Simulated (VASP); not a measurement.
## InAg3: convergence with the plane-wave cutoff and PAW data sets

Aim: find what the plane-wave cutoff and PAW data sets change for InAg3, and what they cost. The series runs use PBEsol. The plane-wave cutoff tried: ENCUT = 150; ENCUT = 190; ENCUT = 220; ENCUT = 250; ENCUT = 290; ENCUT = 320; ENCUT = 400; ENCUT = 500. The PAW data sets tried: minimal 64: In Ag; recommended 64: In_d Ag; recommended 54: In_d Ag; semicore 64: In_d Ag_pv; gw 64: In_d_GW Ag_sv_GW. The start is a cell from a database of measured crystal structures.

Main program and level: VASP 6.6.1; PBEsol; plane waves and PAW (In_d, Ag), in the first sound run; inputs show where later runs differ.

## 1. The structure

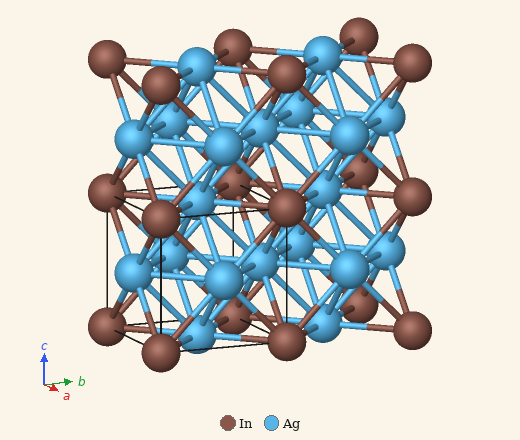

The starting structure, seen slightly off an axis (indium brown, silver blue). 1×2×2 cells are drawn. Some periodic images of atoms are drawn too.

## 2. Plane-wave cutoff: ENCUT = 150

The basis grows with ENCUT, and energy and stress both move with it. PBEsol restores the gradient expansion of exchange and is tuned for the cells of solids.

The input, INCAR:

```
SYSTEM = InAg3
PREC = Accurate
ENCUT = 150
EDIFF = 1E-06
NELM = 100
ISMEAR = -1
SIGMA = 0.05
LREAL = .FALSE.
ALGO = Normal
GGA = PS
NBANDS = 29
LASPH = .TRUE.
LORBIT = 11
LWAVE = .FALSE.
LCHARG = .FALSE.
KPAR = 4
ISIF = 2
```

The input, POSCAR:

```
InAg3
1.0
    4.1440000000      0.0000000000      0.0000000000
    0.0000000000      4.1440000000      0.0000000000
    0.0000000000      0.0000000000      4.1440000000
In Ag
1 3
Direct
    0.0000000000      0.0000000000      0.0000000000
    0.0000000000      0.5000000000      0.5000000000
    0.5000000000      0.0000000000      0.5000000000
    0.5000000000      0.5000000000      0.0000000000
```

The input, KPOINTS:

```
Automatic mesh
0
Gamma
7 7 7
0 0 0
```

PAW data sets: In_d and Ag (PBE family, release 64).

Command:

```sh
$ mpirun -np 4 vasp_std
```

The program printed:

```text
[banner, memory and clock lines left out]
running    4 mpi-ranks, on    1 nodes
 distrk:  each k-point on    1 cores,    4 groups
 distr:  one band on    1 cores,    1 groups

 POSCAR found type information on POSCAR InAg
 POSCAR found :  2 types and       4 ions
|                                                                             |
|               ----> ADVICE to this user running VASP <----                  |
|                                                                             |
|     You enforced a specific xc type in the INCAR file but a different       |
|     [... a line on the potential file left out ...]
|     I HOPE YOU KNOW WHAT YOU ARE DOING!                                     |
|                                                                             |

 LDA part: xc-table for (Slater+PW92), standard interpolation
 POSCAR, INCAR and KPOINTS ok, starting setup
 FFT: planning ... GRIDC
 FFT: planning ... GRID_SOFT
 FFT: planning ... GRID
 WAVECAR not read
 entering main loop
       N       E                     dE             d eps       ncg     rms          rms(c)
DAV:   1     0.151578610739E+03    0.15158E+03   -0.11637E+04  1292   0.621E+02
DAV:   2    -0.670326508065E+01   -0.15828E+03   -0.15205E+03  1228   0.202E+02
DAV:   3    -0.107376869046E+02   -0.40344E+01   -0.40155E+01  1335   0.341E+01
DAV:   4    -0.107584112474E+02   -0.20724E-01   -0.20721E-01  1195   0.252E+00
DAV:   5    -0.107585720084E+02   -0.16076E-03   -0.16075E-03  1325   0.220E-01    0.387E+01
DAV:   6    -0.307690186130E+01    0.76817E+01   -0.22251E+01  1205   0.327E+01    0.810E+00
DAV:   7    -0.283617626417E+01    0.24073E+00   -0.86713E-01  1260   0.668E+00    0.327E+00
DAV:   8    -0.283505943831E+01    0.11168E-02   -0.89411E-02  1260   0.197E+00    0.848E-01
DAV:   9    -0.283526935667E+01   -0.20992E-03   -0.65630E-03  1240   0.580E-01    0.210E-01
DAV:  10    -0.283539954232E+01   -0.13019E-03   -0.22929E-04  1293   0.105E-01    0.338E-02
DAV:  11    -0.283539023232E+01    0.93100E-05   -0.11499E-05  1240   0.217E-02    0.845E-03
DAV:  12    -0.283538941676E+01    0.81555E-06   -0.45596E-07   763   0.395E-03
   1 F= -.28353894E+01 E0= -.28322665E+01  d E =-.624576E-02
```

It took 4.4 s on 4 MPI ranks of Intel Xeon Platinum 8488C (Sapphire Rapids), shared host; peak memory 0.46 GiB.

Lines that name or quote the potential files are left out of all logs, and their timing lines are given in words.

OUTCAR, selected parts (step 2):

```text
ion  position               nearest neighbor table
   1  0.000  0.000  0.000-   2 2.93   3 2.93   4 2.93   2 2.93   3 2.93   2 2.93   4 2.93   2 2.93
                             3 2.93   4 2.93   3 2.93   4 2.93
   2  0.000  0.500  0.500-   1 2.93   3 2.93   4 2.93   1 2.93   4 2.93   1 2.93   3 2.93   1 2.93
                             3 2.93   4 2.93   4 2.93   3 2.93
   3  0.500  0.000  0.500-   1 2.93   2 2.93   4 2.93   1 2.93   4 2.93   2 2.93   4 2.93   4 2.93
                             1 2.93   2 2.93   1 2.93   2 2.93
   4  0.500  0.500  0.000-   1 2.93   2 2.93   3 2.93   2 2.93   3 2.93   1 2.93   3 2.93   3 2.93
                             1 2.93   2 2.93   2 2.93   1 2.93

  LATTYP: Found a simple cubic cell.
 ALAT       =     4.1440000000

 Subroutine GETGRP returns: Found 48 space group operations
 (whereof 48 operations were pure point group operations)

The static configuration has the point symmetry O_h .

 Found     20 irreducible k-points:

   k-points           NKPTS =     20   k-points in BZ     NKDIM =     20   number of bands    NBANDS=     29

   dimension x,y,z NGX =    18 NGY =   18 NGZ =   18
   dimension x,y,z NGXF=    36 NGYF=   36 NGZF=   36

   ENCUT  =  150.0 eV  11.02 Ry    3.32 a.u.   4.14  4.14  4.14*2*pi/ulx,y,z

   NELECT =      46.0000    total number of electrons

 k-points in reciprocal lattice and weights: Automatic mesh
   0.00000000  0.00000000  0.00000000       0.003
   0.14285714  0.00000000  0.00000000       0.017
   0.28571429  0.00000000  0.00000000       0.017
   0.42857143  0.00000000  0.00000000       0.017
   0.14285714  0.14285714  0.00000000       0.035
   0.28571429  0.14285714  0.00000000       0.070
   0.42857143  0.14285714  0.00000000       0.070
   0.28571429  0.28571429  0.00000000       0.035
   0.42857143  0.28571429  0.00000000       0.070
[...]
0.42857143  0.42857143  0.28571429       0.070
   0.42857143  0.42857143  0.42857143       0.023

 average (electrostatic) potential at core
       1 -94.0583       2 -73.0954       3 -73.0954       4 -73.0954

 E-fermi :   9.0556

 k-point     1 :       0.0000    0.0000    0.0000
  band No.  band energies     occupation
    ...
     20       4.4340      2.00000
     21       4.4340      2.00000
     22       8.9845      1.61124
     23       8.9845      1.61124
     24       8.9845      1.61124
     25      12.1425      0.00000
     26      13.9246      0.00000
     27      13.9246      0.00000
     28      17.3578      0.00000
     29      17.3578      0.00000

 k-point     2 :       0.1429    0.0000    0.0000
  band No.  band energies     occupation
    ...
     18       4.5048      2.00000
     19       4.5941      2.00000
     20       4.5941      2.00000
     21       4.7774      2.00000
     22       7.7405      2.00000
     23       9.4298      0.00112
     24       9.4298      0.00112
     25      12.5617      0.00000
     26      14.0820      0.00000
     27      14.9065      0.00000
    ...

 k-point     3 :       0.2857    0.0000    0.0000
  band No.  band energies     occupation
    ...
     18       4.1684      2.00000
     19       4.2029      2.00000
     20       4.4666      2.00000
     21       4.7376      2.00000
     22       5.8598      2.00000
     23      10.5280      0.00000
     24      10.5280      0.00000
     25      12.5105      0.00000
     26      14.2047      0.00000
     27      15.6317      0.00000
    ...

  Total     -160.0352546   -160.0352546   -160.0352546     -0.0000000      0.0000000     -0.0000000
  in kB    -3603.0227745  -3603.0227745  -3603.0227745     -0.0000000      0.0000000     -0.0000000
  external PRESSURE =   -3603.0227745 kB  Pullay stress =       0.0000000 kB

  energy-cutoff  :      150.00
  volume of cell :       71.16
      direct lattice vectors                 reciprocal lattice vectors
     4.144000000  0.000000000  0.000000000     0.241312741  0.000000000  0.000000000
     0.000000000  4.144000000  0.000000000     0.000000000  0.241312741  0.000000000
     0.000000000  0.000000000  4.144000000     0.000000000  0.000000000  0.241312741

 POSITION                                       TOTAL-FORCE (eV/Angst)
 -----------------------------------------------------------------------------------
      0.00000      0.00000      0.00000         0.000000      0.000000      0.000000
      0.00000      2.07200      2.07200         0.000000      0.000000      0.000000
      2.07200      0.00000      2.07200         0.000000      0.000000      0.000000
      2.07200      2.07200      0.00000         0.000000      0.000000      0.000000
 -----------------------------------------------------------------------------------
    total drift:                                0.000000      0.000000      0.000000

  FREE ENERGIE OF THE ION-ELECTRON SYSTEM (eV)
  ---------------------------------------------------
  free  energy   TOTEN  =        -2.8353894168 eV

  energy  without entropy=       -2.8291436529  energy(sigma->0) =       -2.83226653

 total charge
# of ion       s       p       d       tot
------------------------------------------
    1        0.853   0.745  10.193  11.791
    2        0.414   0.358   9.785  10.558
    3        0.414   0.358   9.785  10.558
    4        0.414   0.358   9.785  10.558
--------------------------------------------------
tot          2.096   1.819  39.549  43.464

[... 3 further parts left out ...]
```

The k-mesh is coarse for a metal. The PAW data sets were made with PBE, which is usual practice but a small mismatch for other functionals.

This step gave:

* SCF cycles: 12
* electrons: 46
* bands: 29
* irreducible k-points: 20
* symmetry operations: 48
* free energy (TOTEN): -2.835 eV
* energy at zero smearing: -2.832 eV
* Fermi energy: 9.056 eV
* pressure: -360.3 GPa
* metallic: yes

The series starts at -0.7081 eV an atom and -360.30 GPa, after 12 cycles in 4.4 s.

## 3. Plane-wave cutoff: ENCUT = 190

Changes to INCAR since step 2:

```diff
@@ -2,3 +2,3 @@
 PREC = Accurate
-ENCUT = 150
+ENCUT = 190
 EDIFF = 1E-06
```

POSCAR is that of step 2.

KPOINTS is that of step 2.

Command:

```sh
$ mpirun -np 4 vasp_std
```

The program printed:

```text
[banner, memory and clock lines left out]
running    4 mpi-ranks, on    1 nodes
[...]
[... a notice as in an earlier step ...]

 LDA part: xc-table for (Slater+PW92), standard interpolation
 POSCAR, INCAR and KPOINTS ok, starting setup
[...]
entering main loop
       N       E                     dE             d eps       ncg     rms          rms(c)
DAV:   1     0.204014196122E+03    0.20401E+03   -0.12847E+04  1218   0.828E+02
DAV:   2    -0.610931898963E+01   -0.21012E+03   -0.20057E+03  1230   0.255E+02
DAV:   3    -0.145703395490E+02   -0.84610E+01   -0.83946E+01  1300   0.569E+01
DAV:   4    -0.146621505573E+02   -0.91811E-01   -0.91767E-01  1283   0.589E+00
[...]
DAV:  11    -0.123998268414E+02    0.65797E-05   -0.12215E-05  1160   0.268E-02    0.107E-02
DAV:  12    -0.123998280299E+02   -0.11885E-05   -0.64746E-07   795   0.573E-03    0.262E-03
DAV:  13    -0.123998277427E+02    0.28710E-06   -0.94510E-08   715   0.212E-03
   1 F= -.12399828E+02 E0= -.12396643E+02  d E =-.636875E-02
```

Elapsed: 5.8 s, on 4 MPI ranks; peak memory 0.5 GiB; 19 s of CPU time.

Parts of OUTCAR (step 3):

```text
  Total      -32.3755306    -32.3755306    -32.3755306     -0.0000000      0.0000000      0.0000000
  in kB     -728.9004814   -728.9004814   -728.9004814     -0.0000000      0.0000000      0.0000000
  external PRESSURE =    -728.9004814 kB  Pullay stress =       0.0000000 kB

 POSITION                                       TOTAL-FORCE (eV/Angst)
 -----------------------------------------------------------------------------------
      0.00000      0.00000      0.00000         0.000000      0.000000      0.000000
      0.00000      2.07200      2.07200         0.000000      0.000000      0.000000
      2.07200      0.00000      2.07200         0.000000      0.000000      0.000000
      2.07200      2.07200      0.00000         0.000000      0.000000      0.000000
 -----------------------------------------------------------------------------------
    total drift:                               -0.000000      0.000000     -0.000000

  FREE ENERGIE OF THE ION-ELECTRON SYSTEM (eV)
  ---------------------------------------------------
  free  energy   TOTEN  =       -12.3998277427 eV

  energy  without entropy=      -12.3934589911  energy(sigma->0) =      -12.39664337

[... 1 part as in an earlier step ...]

[... 2 further parts left out ...]
[key lines of the parts left out:]
E-fermi :   9.1131
```

Against the run before the energy moves by -2391.09 meV an atom and the pressure by +287.41 GPa, after 13 cycles in 5.8 s.

## 4. Plane-wave cutoff: ENCUT = 220

Changes to INCAR since step 3:

```diff
@@ -2,3 +2,3 @@
 PREC = Accurate
-ENCUT = 190
+ENCUT = 220
 EDIFF = 1E-06
```

POSCAR is that of step 3.

KPOINTS is that of step 3.

Command:

```sh
$ mpirun -np 4 vasp_std
```

The program printed:

```text
[... set-up lines as in an earlier step ...]
 entering main loop
       N       E                     dE             d eps       ncg     rms          rms(c)
DAV:   1     0.239562941492E+03    0.23956E+03   -0.13796E+04  1221   0.976E+02
DAV:   2    -0.318680031577E+01   -0.24275E+03   -0.22982E+03  1228   0.288E+02
DAV:   3    -0.143686788197E+02   -0.11182E+02   -0.11063E+02  1290   0.698E+01
DAV:   4    -0.145354896052E+02   -0.16681E+00   -0.16670E+00  1306   0.822E+00
[...]
DAV:  10    -0.129789915981E+02    0.18488E-04   -0.13622E-04  1315   0.823E-02    0.403E-02
DAV:  11    -0.129789885341E+02    0.30640E-05   -0.15031E-05  1193   0.437E-02    0.183E-02
DAV:  12    -0.129789893171E+02   -0.78295E-06   -0.67153E-07   765   0.646E-03
   1 F= -.12978989E+02 E0= -.12975909E+02  d E =-.616140E-02
```

The job ended after 5.8 s (4 MPI ranks; peak memory 0.5 GiB).

Parts of OUTCAR (step 4):

```text
  Total       -8.0742460     -8.0742460     -8.0742460     -0.0000000      0.0000000     -0.0000000
  in kB     -181.7830215   -181.7830215   -181.7830215     -0.0000000      0.0000000     -0.0000000
  external PRESSURE =    -181.7830215 kB  Pullay stress =       0.0000000 kB

  FREE ENERGIE OF THE ION-ELECTRON SYSTEM (eV)
  ---------------------------------------------------
  free  energy   TOTEN  =       -12.9789893171 eV

  energy  without entropy=      -12.9728279215  energy(sigma->0) =      -12.97590862

[... 2 parts as in an earlier step ...]

[... 2 further parts left out ...]
[key lines of the parts left out:]
E-fermi :   9.1491
```

Against the run before the energy moves by -144.82 meV an atom and the pressure by +54.71 GPa, after 12 cycles in 5.8 s.

## 5. Plane-wave cutoff: ENCUT = 250

Changes to INCAR since step 4:

```diff
@@ -2,3 +2,3 @@
 PREC = Accurate
-ENCUT = 220
+ENCUT = 250
 EDIFF = 1E-06
```

POSCAR is that of step 4.

KPOINTS is that of step 4.

Command:

```sh
$ mpirun -np 4 vasp_std
```

The program printed:

```text
[... set-up lines as in an earlier step ...]
 entering main loop
       N       E                     dE             d eps       ncg     rms          rms(c)
DAV:   1     0.269657697155E+03    0.26966E+03   -0.14642E+04  1189   0.110E+03
DAV:   2    -0.396277834941E+00   -0.27005E+03   -0.25698E+03  1228   0.320E+02
DAV:   3    -0.143142842016E+02   -0.13918E+02   -0.13746E+02  1305   0.817E+01
DAV:   4    -0.145688179819E+02   -0.25453E+00   -0.25430E+00  1289   0.104E+01
[...]
DAV:  10    -0.131978349542E+02    0.18562E-05   -0.17553E-04  1359   0.103E-01    0.376E-02
DAV:  11    -0.131978323249E+02    0.26293E-05   -0.15725E-05  1226   0.468E-02    0.178E-02
DAV:  12    -0.131978332319E+02   -0.90703E-06   -0.78537E-07   766   0.798E-03
   1 F= -.13197833E+02 E0= -.13194746E+02  d E =-.617489E-02
```

The job ended after 6.6 s (4 MPI ranks; peak memory 0.53 GiB; 23 s of CPU time).

OUTCAR, selected parts (step 5):

```text
  Total       -1.2629942     -1.2629942     -1.2629942     -0.0000000     -0.0000000      0.0000000
  in kB      -28.4349656    -28.4349656    -28.4349656     -0.0000000     -0.0000000      0.0000000
  external PRESSURE =     -28.4349656 kB  Pullay stress =       0.0000000 kB

 POSITION                                       TOTAL-FORCE (eV/Angst)
 -----------------------------------------------------------------------------------
      0.00000      0.00000      0.00000         0.000000      0.000000      0.000000
      0.00000      2.07200      2.07200         0.000000      0.000000      0.000000
      2.07200      0.00000      2.07200         0.000000      0.000000      0.000000
      2.07200      2.07200      0.00000         0.000000      0.000000      0.000000
 -----------------------------------------------------------------------------------
    total drift:                                0.000000     -0.000000     -0.000000

  FREE ENERGIE OF THE ION-ELECTRON SYSTEM (eV)
  ---------------------------------------------------
  free  energy   TOTEN  =       -13.1978332319 eV

  energy  without entropy=      -13.1916583383  energy(sigma->0) =      -13.19474579

[... 1 part as in an earlier step ...]

[... 2 further parts left out ...]
[key lines of the parts left out:]
E-fermi :   9.1498
```

Against the run before the energy moves by -54.71 meV an atom and the pressure by +15.33 GPa, after 12 cycles in 6.6 s.

## 6. Plane-wave cutoff: ENCUT = 290

Changes to INCAR since step 5:

```diff
@@ -2,3 +2,3 @@
 PREC = Accurate
-ENCUT = 250
+ENCUT = 290
 EDIFF = 1E-06
```

POSCAR is that of step 5.

KPOINTS is that of step 5.

Command:

```sh
$ mpirun -np 4 vasp_std
```

The program printed:

```text
[... set-up lines as in an earlier step ...]
 entering main loop
       N       E                     dE             d eps       ncg     rms          rms(c)
DAV:   1     0.298351373699E+03    0.29835E+03   -0.15966E+04  1189   0.126E+03
DAV:   2     0.215220482376E+01   -0.29620E+03   -0.28128E+03  1249   0.345E+02
DAV:   3    -0.142115453254E+02   -0.16364E+02   -0.16018E+02  1270   0.909E+01
DAV:   4    -0.145614915955E+02   -0.34995E+00   -0.34960E+00  1385   0.123E+01
[...]
DAV:  10    -0.132196815515E+02    0.17023E-06   -0.19586E-04  1391   0.116E-01    0.380E-02
DAV:  11    -0.132196792912E+02    0.22603E-05   -0.16209E-05  1270   0.494E-02    0.177E-02
DAV:  12    -0.132196802600E+02   -0.96881E-06   -0.82977E-07   778   0.889E-03
   1 F= -.13219680E+02 E0= -.13216587E+02  d E =-.618665E-02
```

Run time: 6.2 s. Hardware: 4 MPI ranks; peak memory 0.54 GiB; 21 s of CPU time.

From OUTCAR (step 6):

```text
  Total       -0.2723564     -0.2723564     -0.2723564     -0.0000000     -0.0000000      0.0000000
  in kB       -6.1318137     -6.1318137     -6.1318137     -0.0000000     -0.0000000      0.0000000
  external PRESSURE =      -6.1318137 kB  Pullay stress =       0.0000000 kB

  FREE ENERGIE OF THE ION-ELECTRON SYSTEM (eV)
  ---------------------------------------------------
  free  energy   TOTEN  =       -13.2196802600 eV

  energy  without entropy=      -13.2134936099  energy(sigma->0) =      -13.21658693

[... 2 parts as in an earlier step ...]

[... 2 further parts left out ...]
[key lines of the parts left out:]
E-fermi :   9.1509
```

Against the run before the energy moves by -5.46 meV an atom and the pressure by +2.23 GPa, after 12 cycles in 6.2 s.

## 7. Plane-wave cutoff: ENCUT = 320

Changes to INCAR since step 6:

```diff
@@ -2,3 +2,3 @@
 PREC = Accurate
-ENCUT = 290
+ENCUT = 320
 EDIFF = 1E-06
```

POSCAR is that of step 6.

KPOINTS is that of step 6.

Command:

```sh
$ mpirun -np 4 vasp_std
```

The program printed:

```text
[... set-up lines as in an earlier step ...]
 entering main loop
       N       E                     dE             d eps       ncg     rms          rms(c)
DAV:   1     0.318018426062E+03    0.31802E+03   -0.16812E+04  1178   0.136E+03
DAV:   2     0.481675745429E+01   -0.31320E+03   -0.29593E+03  1226   0.370E+02
DAV:   3    -0.141630158025E+02   -0.18980E+02   -0.18688E+02  1280   0.101E+02
DAV:   4    -0.145592856972E+02   -0.39627E+00   -0.39597E+00  1319   0.135E+01
[...]
DAV:  11    -0.132080561960E+02    0.18420E-05   -0.16082E-05  1286   0.489E-02    0.183E-02
DAV:  12    -0.132080572348E+02   -0.10388E-05   -0.99331E-07   781   0.100E-02    0.117E-03
DAV:  13    -0.132080572366E+02   -0.18072E-08   -0.29331E-07   710   0.638E-03
   1 F= -.13208057E+02 E0= -.13204966E+02  d E =-.618257E-02
```

The job ended after 7.2 s (4 MPI ranks; peak memory 0.55 GiB; 25 s of CPU time).

Parts of OUTCAR (step 7):

```text
  Total       -0.5269455     -0.5269455     -0.5269455     -0.0000000     -0.0000000      0.0000000
  in kB      -11.8636147    -11.8636147    -11.8636147     -0.0000000     -0.0000000      0.0000000
  external PRESSURE =     -11.8636147 kB  Pullay stress =       0.0000000 kB

  FREE ENERGIE OF THE ION-ELECTRON SYSTEM (eV)
  ---------------------------------------------------
  free  energy   TOTEN  =       -13.2080572366 eV

  energy  without entropy=      -13.2018746709  energy(sigma->0) =      -13.20496595

[... 2 parts as in an earlier step ...]

[... 2 further parts left out ...]
[key lines of the parts left out:]
E-fermi :   9.1503
```

Against the run before the energy moves by +2.91 meV an atom and the pressure by -0.57 GPa, after 13 cycles in 7.2 s.

(Part 1 of 2 ends here.)

[Lines on the potential files, build, host, timing and source positions are cut from VASP's logs without a mark.]

[Logs are printed without paths, hosts, clocks, repeated set-up lines and the standing remarks that a program may print on its own settings, such as how far it seeks lower states.]

[Hosts, paths, dates, database ids (printed as entryN), source tags and the programs' standing remarks are cut or masked in the printed files.]

[A measured line is paired with the nearest computed mode of its activity, which favours agreement.]

[In band tables of VASP the shares of atoms and orbitals are scaled to a sum of 1 inside the atoms' spheres.]
